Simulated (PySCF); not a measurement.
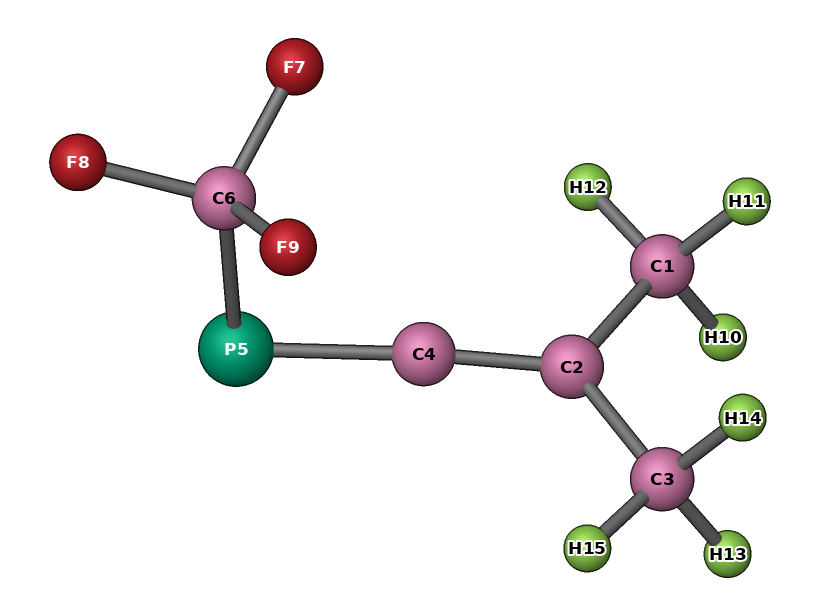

The questions are on Mulliken charges. Computed geometry: GFN2-xTB optimisation. No frequency run is at hand to confirm it as a minimum. Method: PBE0/pcSseg-1, gas phase (PySCF 2.14.0).

> Which atom carries the highest charge (most positive or least negative)?

C6 (0.57 e).

> And the lowest?

C2 (−0.40 e).

Give the Mulliken charges atom by atom.

```csv
atom,value (e)
C1,−0.16
C2,−0.40
C3,−0.16
C4,−0.19
P5,0.36
C6,0.57
F7,−0.27
F8,−0.27
F9,−0.27
H10,0.13
H11,0.13
H12,0.13
H13,0.13
H14,0.14
H15,0.13
```

Mulliken values depend strongly on the basis set and can even reverse the polarity of a bond. The geometry is semi-empirical. Around P such bond lengths and angles can be off by a tenth of an ångström or more and by several degrees, and values that hang on the shape move with them.

The PBE0/pcSseg-1 NMR shielding run behind this (15 atoms in its input) took 28 s (wall time) on one thread of Arm Neoverse V2, with a peak memory of 0.89 GiB. The host was shared, so the time is rough.
